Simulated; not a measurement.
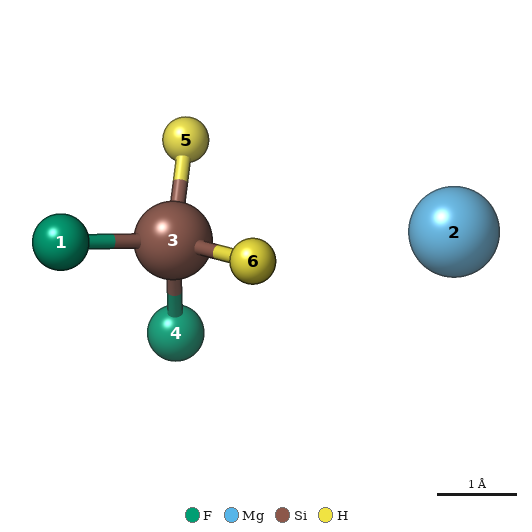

The computed structure is the end point of a PBE0-D4/def2-TZVP optimisation. No frequency run is at hand to confirm it as a minimum.

How are the neighbours of atom 3 arranged?

Si3 has 4 neighbours (F1 at 1.59, F4 at 1.59, H5 at 1.48, H6 at 1.48 Å); the arrangement is tetrahedral.

Cost: the PBE0-D4/def2-TZVP run behind this (6 atoms in its input) took 62 s of wall time on 2 threads of Arm Neoverse V2. The host was shared, and the program was a development build.
